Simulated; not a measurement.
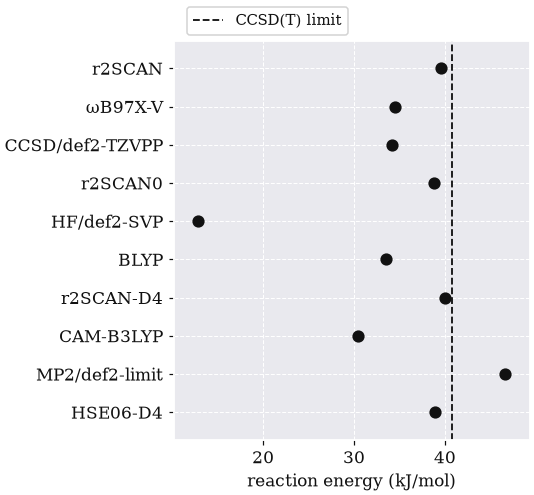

Electronic reaction energy of CH₆OSSi (O[SiH2]CS) + NH₃ (N) → CH₇NOSi (NC[SiH2]O) + H₂S (S) (SMILES in brackets) at several levels (functionals in def2-TZVPP unless a basis is named), isolated molecules at PBE0-D4 triple-zeta geometries, minima by their frequencies, no zero-point or thermal terms. The line is frozen-core CCSD(T) at the basis limit (MP2 extrapolated from triple and quadruple zeta, plus CCSD(T) less MP2 in a smaller set). No dispersion term is added to r2SCAN, r2SCAN0, BLYP and CAM-B3LYP. The distance of CCSD/def2-TZVPP and HF/def2-SVP to the limit includes basis error. The limit lies 4.5 kJ/mol from CCSD(T)/def2-TZVPP, so the line itself is uncertain by a part of that.

### What range do the values span, the line included?

From 12.9 kJ/mol (HF/def2-SVP) to 46.6 kJ/mol (MP2/def2-limit).

### Which level comes closest to the line (CCSD(T) limit), and which misses most?

Closest r2SCAN-D4 (40.0 kJ/mol), against 40.8 kJ/mol; farthest HF/def2-SVP (12.9 kJ/mol).

Note: one conformer of each flexible molecule.
